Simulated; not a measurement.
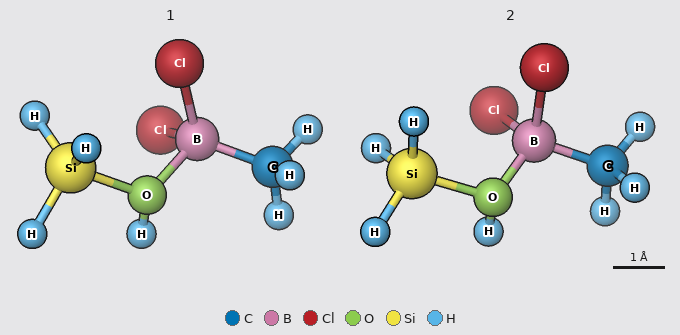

Two geometries of CH7BCl2OSi (coarse preliminary run), drawn at one scale. One is the start of a relaxation, the other its converged end. A ball-and-stick model, seen at a tilt.

Computed with an electronic-structure code, RKS PBE-D4/def2-SVP. (force threshold 0.03 eV/Å; at most 200 steps)

Question: Which one is relaxed?

Answer: Structure 1 is the relaxed one. The start comes from a force field. The atom that moves furthest after the best rigid fit is an H atom (0.84 Å). By element the largest moves are H 0.84 Å, Cl 0.61 Å, B 0.30 Å, O 0.22 Å, Si 0.21 Å, C 0.11 Å. Some distances before and after: Cl–Si 3.287 → 3.724 Å, Cl–Si 3.338 → 2.998 Å, B–O 1.504 → 1.642 Å, O–Si 1.716 → 1.780 Å. Among the angles between lasting bonds that change: Cl–B–O 112.7° → 99.9°, O–Si–H 109.8° → 98.9°, C–B–Cl 104.9° → 115.3°. Among other motions, groups turn about O–Si by about 30°. After 10 geometry steps the energy has fallen by 20.9 kcal/mol. Largest force component: 3.2 eV/Å at the start, 0.02 eV/Å at the end.

Timing: the run behind this (13 atoms in its input) took 25 s of wall time on 4 threads of Arm Neoverse V1. The command was `dft run in.yaml --threads 4 --pin off --events-out ev --progress --plain --max-ram 11315MiB`. The host was shared, and the program was a development build.
